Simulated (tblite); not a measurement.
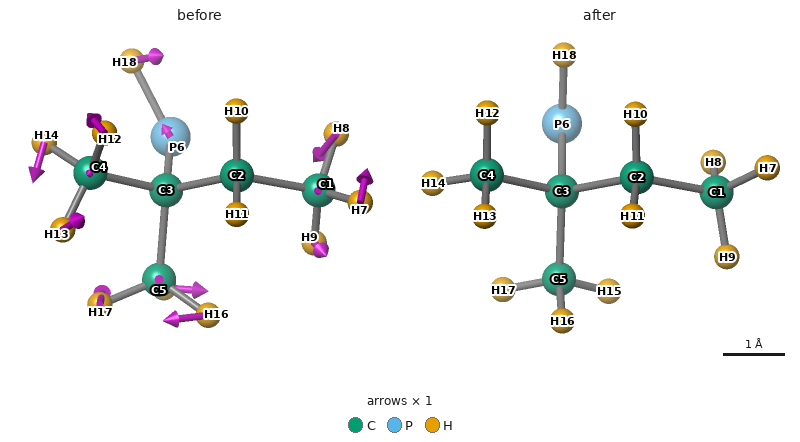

The structure of C5H12P (charge −1) before (left) and after (right) a relaxation, at one scale. The purple arrows give the displacements, at their true length.

Style: ball-and-stick. Shown at a tilt.

Level of theory: GFN2-xTB geometry optimisation, gas phase in tblite. 

Summarise the run.

Answer. The atom that moves furthest after the best rigid fit is H17 (0.99 Å). Largest moves by element: H 0.99 Å, P 0.26 Å, C 0.11 Å. Among the contacts that change: C3–P6 1.796 → 1.900 Å, P6–H18 1.409 → 1.365 Å, C2–C3 1.496 → 1.538 Å, C4–H14 1.126 → 1.088 Å. Among the angles between lasting bonds that change: C3–P6–H18 113.3° → 92.4°, C2–C1–H7 104.6° → 111.2°, C1–C2–H11 105.2° → 110.1°. Groups turn about C3–C5 by about 50°, C3–C4 by about 40°, C1–C2 by about 35°. After 87 geometry steps the energy has fallen by 105.4 kJ/mol.

The GFN2-xTB geometry optimisation behind this (18 atoms in its input) took 0.83 s of wall time on one thread of Arm Neoverse N1, with a peak memory of 0.18 GiB. The host was shared with other jobs.
